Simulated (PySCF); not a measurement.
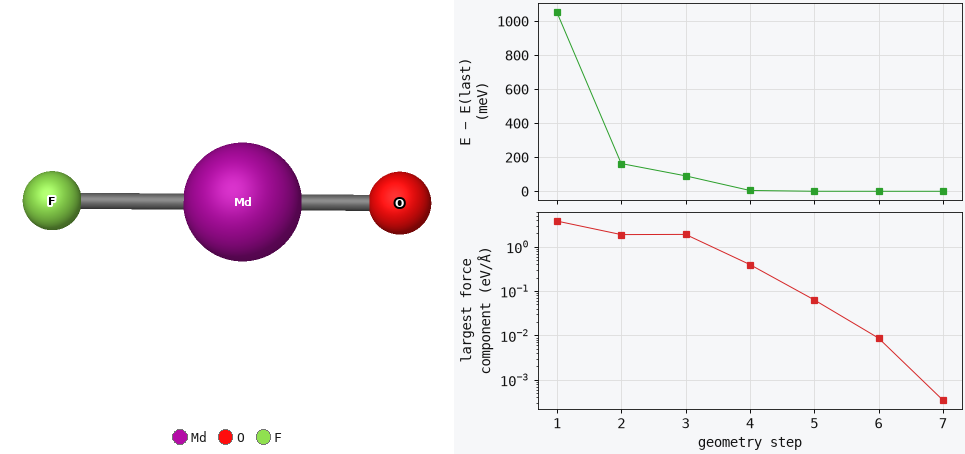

Beside the plot: the molecule at the start.

History of a geometry optimisation. The start has point group C∞v, which is kept. A held symmetry can leave a saddle point.

The run: MdOF molecule, by RKS-based PBE0, Md Stuttgart RSC 1997 with ECP60, O def2-SVP, F def2-SVP; non-relativistic Hamiltonian with scalar-relativistic core potentials; density fitting (PySCF).

**How did the optimisation end?**

The optimisation met its thresholds at geometry 7, counting the start as the first. The energy fell by about 1100 meV from the first step to the last. The largest force component goes from about 3.8 eV/Å at the start to 4 × 10⁻⁴ eV/Å at the end.

The PySCF run behind this (3 atoms in its input) took 22 s on 4 threads (processor not recorded).
